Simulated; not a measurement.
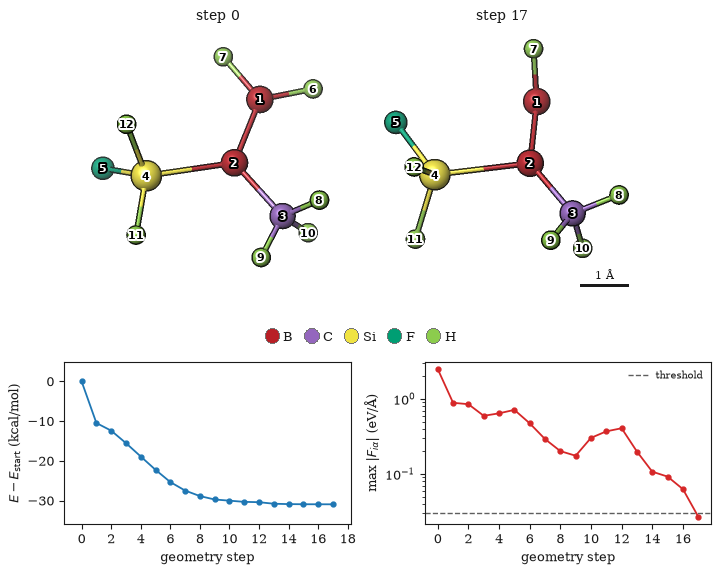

First and last geometry of a relaxation of CH$_{7}$B$_{2}$FSi (coarse preliminary run), with the history of the run. Style: ball-and-stick. Shown from a free direction.

The start comes from a force field.

The calculation used an electronic-structure code, RKS PBE-D4/def2-SVP. Settings: force threshold 0.03 eV/Å; at most 200 steps.

### Did the run converge, and what did it change?

It converged. The atom that moves furthest after the best rigid fit is H6 (1.77 Å). Largest moves by element: H 1.77 Å, F 1.03 Å, C 0.41 Å, B 0.27 Å, Si 0.20 Å. Some distances before and after: B2–Si4 1.926 → 2.047 Å, Si4–H11 1.446 → 1.508 Å, B1–H6 1.181 → 1.222 Å, C3–H8 1.076 → 1.108 Å. Among the angles between lasting bonds that change: B1–B2–C3 118.8° → 139.9°, B1–B2–Si4 121.5° → 102.8°, B2–C3–H10 110.4° → 103.6°. Among other motions, groups turn about B1–B2 by about 85°, B2–Si4 by about 55°, B2–C3 by about 25°. The energy falls by 30.9 kcal/mol in 17 geometry steps. Largest force component: 2.5 eV/Å at the start, 0.027 eV/Å at the end. Cost: 22 s on 4 threads of Arm Neoverse V1, on a shared host.
